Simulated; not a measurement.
Geometry relaxation of MgO₂ (part 1 of 2)

System: MgO₂ (I4/mcm, 6 atoms in the cell).
Method: DFT r2SCAN, scalar-relativistic, plane waves, PAW, no spin polarisation.

The structure was built on a prototype by a generator; it need not be a known phase.

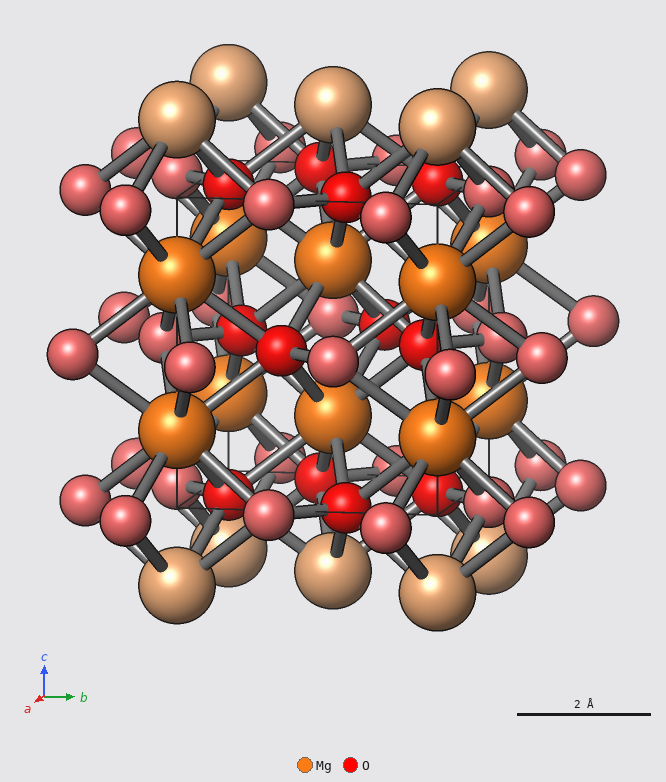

Fig. 1: The structure as given in the input (ball-and-stick view of the cell 2 times as large as that of the calculation, set on its symmetry axes, seen slightly off an axis; neighbours outside the cell are drawn fainter). Near neighbours in the crystal (not all of them lie inside the picture): Mg has 8 O at 1.98 Å; O has 4 Mg at 1.98 Å and 1 O at 1.40 Å.

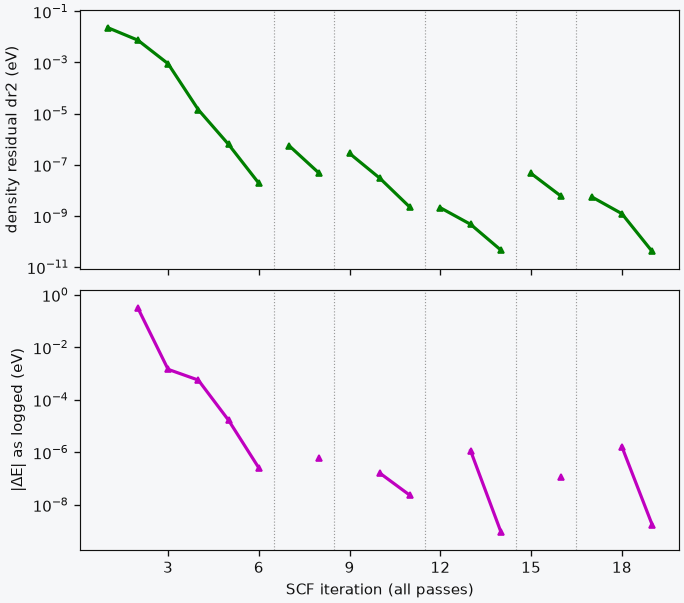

Fig. 2: Convergence of the self-consistent field: density residual dr2 and size of the energy change against the SCF iteration. The dotted lines part the SCF passes of the relaxation: geometry steps, rejected trials and re-solves on a re-selected basis. The 6 passes take 2 to 6 iterations each, 19 in all.

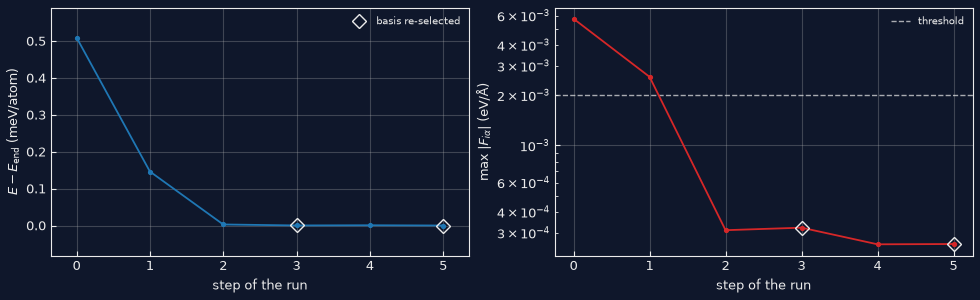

Fig. 3: Progress of the relaxation, step by step (the first geometry is step 0 here and step 1 in the log). The atoms keep their places relative to the cell (all moves are under 0.005 Å). The space group stays I4/mcm (No. 140). The energy falls by 0.5 meV per atom in 3 geometry steps. With the target pressure of 93.5 GPa, the enthalpy E + pV changes by next to nothing (0.0 meV per atom). The largest force component goes from 0.0057 to 0.00026 eV/Å. Pressure: 93.60 GPa at the start and 93.49 GPa at the end. The basis was re-selected once at an unchanged geometry, which shifts the energy a little without any move. The energy change given includes the shifts at the re-selections in mid-walk, which come without any move. A last SCF at the same geometry on a re-selected plane-wave basis shifts the energy by next to nothing (0.0 meV per atom). (Atoms are counted from 1 in the order of the input.)

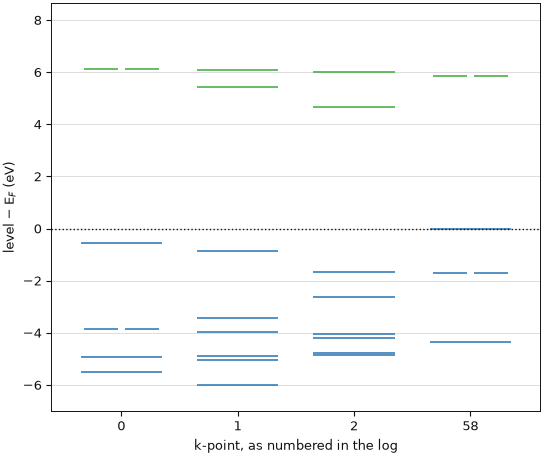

Fig. 4: Kohn–Sham levels near the Fermi level (dotted) at the few k-points that the log prints; levels within 0.02 eV of each other stand side by side. Among these points the highest filled and lowest empty levels are 4.65 eV apart, which is the gap on the mesh.

The input that produced these results follows, with the program's output.

The input:
```yaml
crystal:
  lattice:
    - [-2.0008843493, 2.0008843493, 2.3643984454]
    - [2.0008843493, -2.0008843493, 2.3643984454]
    - [2.0008843493, 2.0008843493, -2.3643984454]
  atoms:
    - { symbol: Mg, position: [0.25, 0.25, 0.0] }
    - { symbol: Mg, position: [0.75, 0.75, 0.0] }
    - { symbol: O, position: [0.1236170697, 0.6236170697, 0.7472341394] }
    - { symbol: O, position: [0.6236170697, 0.8763829303, 0.5] }
    - { symbol: O, position: [0.8763829303, 0.3763829303, 0.2527658606] }
    - { symbol: O, position: [0.3763829303, 0.1236170697, 0.5] }
basis:
  ecutwfc: 500
kpoints:
  mp_grid: { grid: [8, 8, 8] }
hamiltonian:
  xc: r2scan
scf:
  occupations: { method: fixed }
output:
  forces: true
  stress: true
  eigenvalues: true
relax:
  adjacent_minimum: "off"
  f_tol: 0.002
  max_steps: 60
  cell: { stress_tol: 0.04675, p_target: 93.5 }
```

Launch command:
```bash
dft run input.yaml --threads 2 --pin off --max-ram 5120MiB --backend cpu --events-out ev --progress --plain --runs-dir out
```

Log:
```
Engine: dft, x86_64-unknown-linux-gnu
Pseudopotentials: kind: paw
Pseudopotential: Mg, paw, valence charge 10, recommended cutoff 500 eV (meta_gga), Mg.paw
Pseudopotential: O, paw, valence charge 6, recommended cutoff 500 eV (meta_gga), O.paw
Functional definition: r2SCAN
  parameter k0 = 0.174
  parameter k1 = 0.065
  parameter a1 = 4.9479
  exchange = r2scan_x(k0 = k0, k1 = k1, a1 = a1)
  correlation = r2scan_c
Crystal: 6 atoms, lattice volume = 37.864 Å³
Basis set: ecut = 500 eV, 977 PW (Γ), exchange–correlation on 108×108×108 points (64 copies of the dense FFT grid, shifted against one another)
Bands: 28, of which v1, the nominal top of the filled ones, is band 22 counted from 1 (21 counted from 0)
Symmetry: 16 space group operations
Space group: I4/mcm (ITA 140), of the structure as read, at distance tolerance 3.4e-5 Å
k-points: 59 of 512
Non-local potential: Mg, projectors of the file, l = 0: 3, l = 1: 2, l = 2: 1
Non-local potential: O, projectors of the file, l = 0: 2, l = 1: 2, l = 2: 1
PAW form: soft (Blöchl's): semilocal exchange-correlation on the pseudo side does not see the compensation charge
PAW frozen core: Mg, regenerated for the run's functional (the file was generated under x = pbe(κ = 0.804, μ = 0.2195149727645171), c = pbe(β = 0.06672455060314922))
PAW frozen core: O, regenerated for the run's functional (the file was generated under x = pbe(κ = 0.804, μ = 0.2195149727645171), c = pbe(β = 0.06672455060314922))
PAW one-centre angular grid: Mg, 302 points (default); XC on 224 Gauss nodes
PAW one-centre angular grid: O, 302 points (default); XC on 160 Gauss nodes
Initial density: superposition of atomic densities (neutral atoms: chi_scale 0, normalization atom), corrected by the library's trained network
Initial wavefunctions: pseudopotential atomic-orbital guess
Functional: x = r2scan, c = r2scan; τ floored in thin density (d = 2e-4 eV/Å³)
SCF iter   1: F=—  HF=-6123.255866 eV  |F-HF|=—  |Δ(HF+E_count)|=         —  Δρ=1.35e-2  dr2=2.32e-2  dr2_τ=4.93e-1  ethr=1.77e-3  ⟨swp⟩=4.9  Hψ=6634  notcnv=0  defer=236
preconditioner: auto → none  [insulator: Δε(μ)=4.528 eV  Ē_g=20.696 eV  n_scr=14 (ndim 8)  ℏωp=31.9 eV  f_vac=0.000  ε∞_Penn≈3.4]
SCF iter   2: F=—  HF=-6123.568151 eV  |F-HF|=—  |Δ(HF+E_count)|=   3.12e-1  Δρ=6.36e-3  dr2=7.48e-3  dr2_τ=8.47e-4  ethr=5.28e-5  ⟨swp⟩=2.1  Hψ=3549  notcnv=0  defer=236
SCF iter   3: F=—  HF=-6123.569577 eV  |F-HF|=—  |Δ(HF+E_count)|=   1.43e-3  Δρ=2.92e-3  dr2=8.97e-4  dr2_τ=2.29e-4  ethr=1.70e-5  ⟨swp⟩=2.1  Hψ=2344  notcnv=0  defer=236
SCF iter   4: F=—  HF=-6123.570133 eV  |F-HF|=—  |Δ(HF+E_count)|=   5.56e-4  Δρ=3.78e-4  dr2=1.42e-5  dr2_τ=4.95e-6  ethr=2.04e-6  ⟨swp⟩=2.1  Hψ=2190  notcnv=0  defer=236
SCF iter   5: F=—  HF=-6123.570149 eV  |F-HF|=—  |Δ(HF+E_count)|=   1.64e-5  Δρ=6.14e-5  dr2=6.24e-7  dr2_τ=8.88e-8  ethr=3.22e-8  ⟨swp⟩=2.0  Hψ=2816  notcnv=0  defer=138
SCF iter   6: F=-6123.570150 eV  HF=-6123.570150 eV  |F-HF|=1.18e-11  |Δ(HF+E_count)|=   2.51e-7  Δρ=1.05e-5  dr2=1.89e-8  dr2_τ=3.44e-9  ethr=2.27e-10  ⟨swp⟩=10.5  Hψ=8653  notcnv=0
SCF 1 converged in 6 iterations: F = -6123.570150 eV  dr2 = 1.89e-8
  greatest PAW one-centre occupation: 1.000 electrons in one spin orbital (limit 2), on the Mg atom at site 1 (counted from 0), in its partial waves of l = 0
relax step   1: F+E_penalty+E_count = -6123.57014962 eV  Δ(F+E_penalty+E_count) = +0.000e0 eV  max|allowed force component| = 5.740e-3 eV/Å  Δτ_max = 0.0000 Å  P = +93.598 GPa  Ω = 37.864 Å³  (6 SCF iters, dr2 threshold 1.00e-7 eV, accepted)
Crystal: 6 atoms, lattice volume = 37.868 Å³
Initial density: handed on by an earlier stage of this run
Initial wavefunctions: those handed on with the density
iter 1 solved again at ethr=1.40e-9 eV; its pass at ethr=3.10e-3 eV (dr2=6.15e-7 eV) is discarded
SCF iter   1: F=—  HF=-6123.572327 eV  |F-HF|=—  |Δ(HF+E_count)|=         —  Δρ=5.49e-5  dr2=5.58e-7  dr2_τ=1.39e-6  ethr=1.40e-9  ⟨swp⟩=2.0  Hψ=6958  notcnv=0  defer=14
preconditioner: auto → none  [insulator: Δε(μ)=4.650 eV  Ē_g=20.702 eV  n_scr=14 (ndim 8)  ℏωp=31.9 eV  f_vac=0.000  ε∞_Penn≈3.4]
SCF iter   2: F=-6123.572328 eV  HF=-6123.572328 eV  |F-HF|=1.74e-8  |Δ(HF+E_count)|=   6.17e-7  Δρ=1.93e-5  dr2=4.59e-8  dr2_τ=9.94e-9  ethr=2.00e-10  ⟨swp⟩=5.3  Hψ=8212  notcnv=0
SCF 2 converged in 2 iterations: F = -6123.572328 eV  dr2 = 4.59e-8
relax step   2: F+E_penalty+E_count = -6123.57232769 eV  Δ(F+E_penalty+E_count) = -2.178e-3 eV  max|allowed force component| = 2.577e-3 eV/Å  Δτ_max = 0.0000 Å  P = +93.528 GPa  Ω = 37.868 Å³  energy of the carried Pulay correction = -5.575e-6 eV  (2 SCF iters, dr2 threshold 8.81e-8 eV, accepted)
Crystal: 6 atoms, lattice volume = 37.869 Å³
iter 1 solved again at ethr=6.49e-10 eV; its pass at ethr=3.10e-3 eV (dr2=2.85e-7 eV) is discarded
SCF iter   1: F=—  HF=-6123.573189 eV  |F-HF|=—  |Δ(HF+E_count)|=         —  Δρ=4.34e-5  dr2=2.77e-7  dr2_τ=4.42e-7  ethr=6.49e-10  ⟨swp⟩=2.0  Hψ=6893  notcnv=0
preconditioner: auto → none  [insulator: Δε(μ)=4.648 eV  Ē_g=20.701 eV  n_scr=14 (ndim 8)  ℏωp=31.9 eV  f_vac=0.000  ε∞_Penn≈3.4]
SCF iter   2: F=—  HF=-6123.573189 eV  |F-HF|=—  |Δ(HF+E_count)|=   1.59e-7  Δρ=1.80e-5  dr2=2.97e-8  dr2_τ=7.80e-9  ethr=6.30e-10  ⟨swp⟩=2.0  Hψ=2232  notcnv=0
SCF iter   3: F=-6123.573189 eV  HF=-6123.573189 eV  |F-HF|=2.29e-9  |Δ(HF+E_count)|=   2.25e-8  Δρ=5.40e-6  dr2=2.15e-9  dr2_τ=4.91e-10  ethr=1.50e-11  ⟨swp⟩=6.2  Hψ=7157  notcnv=0
SCF 3 converged in 3 iterations: F = -6123.573189 eV  dr2 = 2.15e-9
relax step   3: F+E_penalty+E_count = -6123.57318941 eV  Δ(F+E_penalty+E_count) = -8.617e-4 eV  max|allowed force component| = 3.108e-4 eV/Å  Δτ_max = 0.0000 Å  P = +93.499 GPa  Ω = 37.869 Å³  energy of the carried Pulay correction = -7.787e-6 eV  (3 SCF iters, dr2 threshold 6.62e-9 eV, accepted)
Initial wavefunctions: pseudopotential atomic-orbital guess (no wavefunctions were taken with the density)
iter 1 solved again at ethr=2.24e-8 eV; its pass at ethr=3.10e-3 eV (dr2=9.87e-6 eV) is discarded
SCF iter   1: F=—  HF=-6123.573207 eV  |F-HF|=—  |Δ(HF+E_count)|=         —  Δρ=5.31e-6  dr2=2.08e-9  dr2_τ=7.90e-10  ethr=2.24e-8  ⟨swp⟩=3.5  Hψ=11072  notcnv=0  defer=236
preconditioner: auto → none  [insulator: Δε(μ)=4.649 eV  Ē_g=20.702 eV  n_scr=14 (ndim 8)  ℏωp=31.9 eV  f_vac=0.000  ε∞_Penn≈3.4]
SCF iter   2: F=—  HF=-6123.573205 eV  |F-HF|=—  |Δ(HF+E_count)|=   1.13e-6  Δρ=2.61e-6  dr2=4.67e-10  dr2_τ=1.23e-10  ethr=4.73e-12  ⟨swp⟩=3.0  Hψ=3435  notcnv=0  defer=233
SCF iter   3: F=-6123.573205 eV  HF=-6123.573205 eV  |F-HF|=1.18e-11  |Δ(HF+E_count)|=  9.29e-10  Δρ=5.49e-7  dr2=4.61e-11  dr2_τ=1.10e-11  ethr=1.00e-12  ⟨swp⟩=8.3  Hψ=9290  notcnv=0
SCF 4 converged in 3 iterations: F = -6123.573205 eV  dr2 = 4.61e-11
```

Timing: the r2SCAN cell relaxation behind this (6 atoms in its input) took 31 s on 2 threads of Intel Xeon at 2.5 GHz (Skylake/Cascade Lake), with a peak memory of 0.48 GiB. The host was shared, and the program was a development build.
